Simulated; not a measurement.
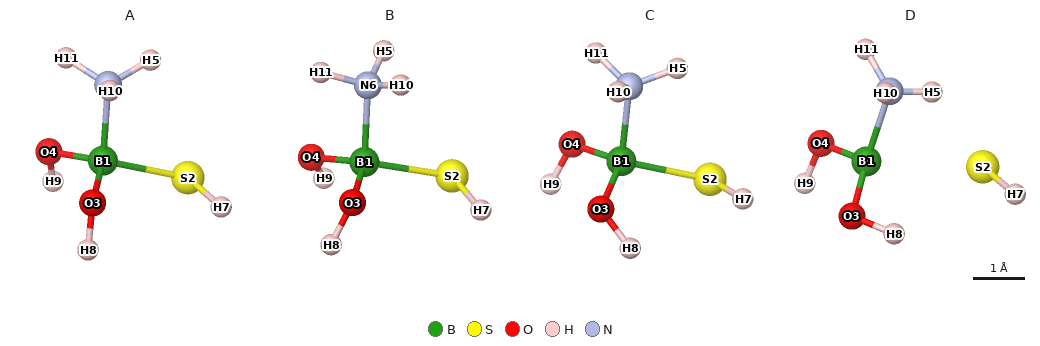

4 geometries from one relaxation of BNH₆SO₂ (started from a transition state, displaced along its imaginary mode), in shuffled order. A ball-and-stick model, seen from a free direction.

Level of theory: RKS PBE0-D4/def2-TZVP. Set-up: force threshold 0.005 eV/Å; at most 200 steps.

### Order the frames from highest to lowest energy.

D, C, A, B. They are steps 0, 6, 16, 33, at +35.3 kcal/mol, +1.48 kcal/mol, +0.87 kcal/mol relative to the last. The atom that moves furthest after the best rigid fit is H5 (1.08 Å). Largest moves by element: H 1.08 Å, O 0.64 Å, B 0.36 Å, S 0.28 Å, N 0.12 Å. Near-neighbour distances that change, for instance: B1–S2 2.394 → 1.947 Å, H5–N6 0.865 → 1.014 Å, B1–O4 1.381 → 1.425 Å, B1–O3 1.384 → 1.423 Å. New bonds form, among them: B1–S2 (2.39 → 1.95 Å). Among the angles between lasting bonds that change: O3–B1–N6 116.1° → 101.0°, B1–N6–H5 97.3° → 110.4°, B1–N6–H10 114.4° → 109.9°. Groups turn about B1–O3 by about 120°, B1–O4 by about 60°, B1–N6 by about 55°. The energy falls by 35.3 kcal/mol in 25 accepted moves (33 points after the start). The largest force component goes from 9.8 to 0.0025 eV/Å. The line search rejected the trial steps at points 3, 10, 13, 17, 21, 26, 28, 29 of the run. The run took 67 s on 8 threads of Arm Neoverse V1, with other jobs on the host.
